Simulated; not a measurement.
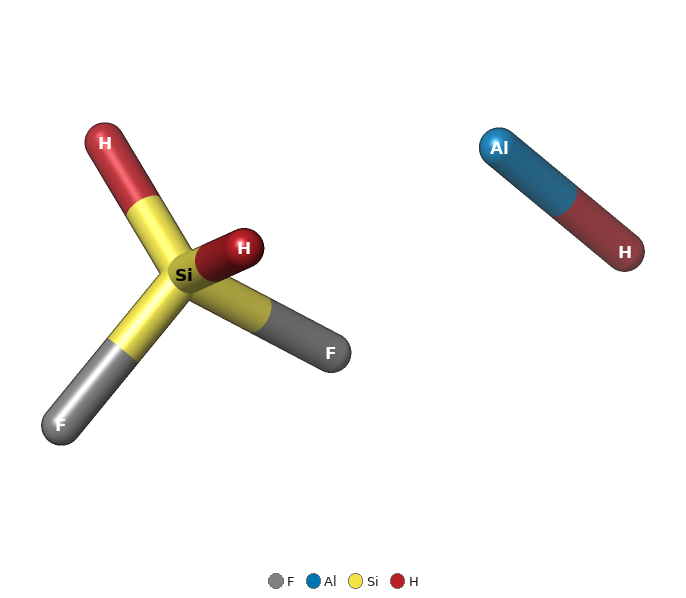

Computed geometry: PBE-D4/def2-SVP optimisation. No frequency run is at hand to confirm it as a minimum. Method: RKS PBE-D4/def2-SVP.

What does the calculation give?

The species is AlF2H3Si.
- dipole moment: 1.14 D
- dispersion correction: −12.7 kJ/mol

Cost: the run behind this (7 atoms in its input) needed 6.5 s (wall time) on 2 threads of AMD EPYC 9R45. The host was shared, and the program was a development build.
